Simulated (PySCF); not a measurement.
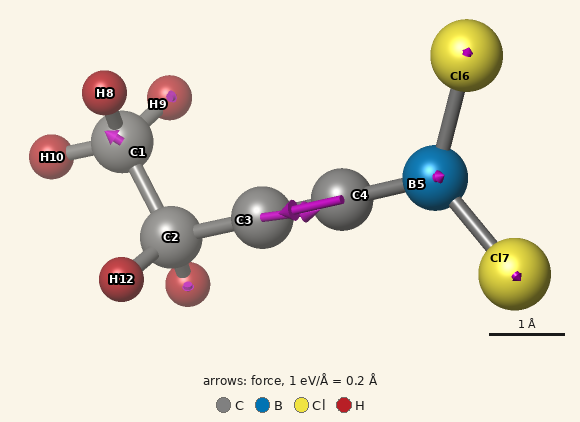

Starting geometry of C4H5BCl2 with the computed forces as purple arrows. A ball-and-stick model, seen at a tilt.

The start comes from GFN2-xTB. Its atoms were then displaced at random by about 0.01 Å.

Method: PBE0-D3(BJ)/def2-SVP geometry optimisation, gas phase (PySCF). 

Q: Is this structure relaxed? If not, where do the atoms go?

A: It isn't relaxed: the largest force vector, on a C atom, is 5.07 eV/Å. The final displacements have little in common with the starting forces (cosine between the two patterns 0.26). The largest moves after the best rigid fit, 0.082 Å, are those of Cl and H atoms. By element the largest moves are H 0.082 Å, Cl 0.081 Å, C 0.059 Å, B 0.045 Å. Among the contacts that change: B–C 1.464 → 1.505 Å, C–C 1.261 → 1.221 Å, C–C 1.496 → 1.527 Å, C–C 1.430 → 1.452 Å. Bond angles that change, for instance: C–C–C 111.0° → 114.0°, H–C–H 108.0° → 105.4°, H–C–H 105.5° → 107.8°. Over 7 geometry steps the energy falls by 0.172 eV. Cost: 54 s on 1 thread of Arm Neoverse V2, on a shared host.
